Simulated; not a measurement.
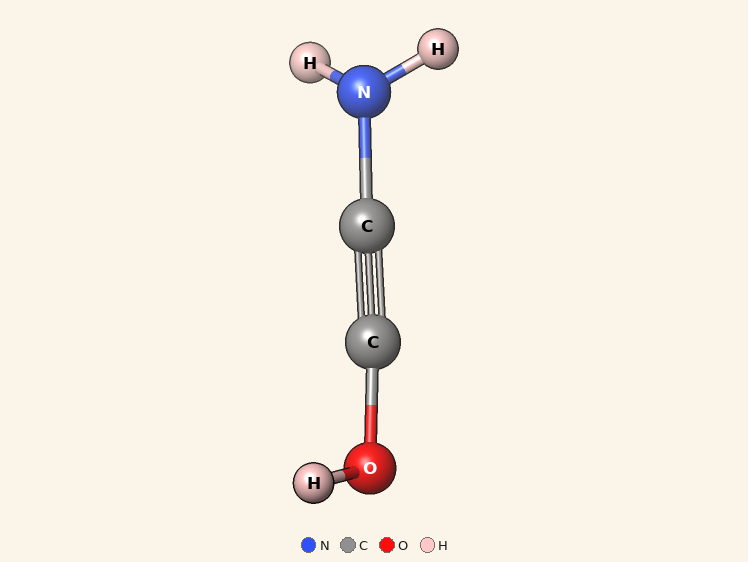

Source: calculation with the program.

Orthographic view. Atoms fade into the background with distance from the viewer. Geometry: atoms displaced at random (about 0.07 Å) from a stationary point of GFN2-xTB.

Give the standard InChI.

Answer. InChI=1S/C2H3NO/c3-1-2-4/h4H,3H2

The CCSD(T)/def2-TZVPP run behind this (7 atoms in its input) took 1.7 min (wall time) on 4 threads (processor not recorded). The program was a development build.
